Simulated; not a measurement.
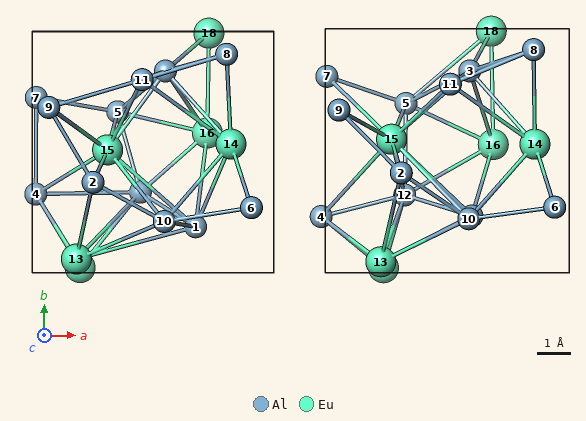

Two geometries of an amorphous cell of composition EuAl2 (coarse preliminary run), drawn at one scale. One is the start of a relaxation, the other its converged end. The picture is a ball-and-stick view of the cell of the calculation, seen along the c axis.

The calculation used an electronic-structure code, DFT PBEsol, scalar-relativistic, plane waves, PAW. Set-up: plane-wave cutoff 420 eV; k-point mesh 1 × 1 × 1; occupations gaussian; smearing width 0.05 eV; collinear spin; cell relaxed at fixed shape; force threshold 0.05 eV/Å; at most 45 steps.

Which geometry has the lower energy?

Answer. The right one is the relaxed one. After 16 accepted moves (21 points after the start) the energy has fallen by 87.8 meV per atom. Largest force component: 0.92 eV/Å at the start, 0.035 eV/Å at the end. Pressure: 2.69 GPa at the start and −0.04 GPa at the end. The line search rejected the trial steps at points 5, 10, 17, 19 of the run. At 1 point the geometry stayed and the basis and grid were re-selected for the new cell (energy shift of 0.2 meV per atom at most each time). The largest move relative to the cell is that of an Al atom, 1.04 Å roughly along [−2 0 1]. By element the largest moves are Al 1.04 Å, Eu 0.84 Å. Cell: a = b = c 7.416 → 7.494 Å (+1.1 %). Volume +3.2 %. Some distances before and after: Al–Al 2.985 → 4.316 Å, Al–Al 4.460 → 3.198 Å, Al–Al 3.058 → 4.093 Å, Al–Eu 3.991 → 4.991 Å. New bonds form, among them: Eu–Eu (3.96 → 3.18 Å).

Limits of the set-up: the k-point mesh is coarse for a cell with partly filled bands; the periodic images lie only 7.4 Å apart, so the values are limited by the cell's size; 4f states are treated without a Hubbard U.

Cost: the PBEsol cell relaxation behind this (18 atoms in its input) took 54 s of wall time on 8 threads of Intel Xeon 6975P-C (Granite Rapids), with a peak memory of 0.74 GiB. Launch command: `dft run input.yaml --threads 8 --pin off --max-ram 14336MiB --backend cpu --events-out ev --progress --plain --runs-dir out`. The host was shared with other jobs. The program was a development build.
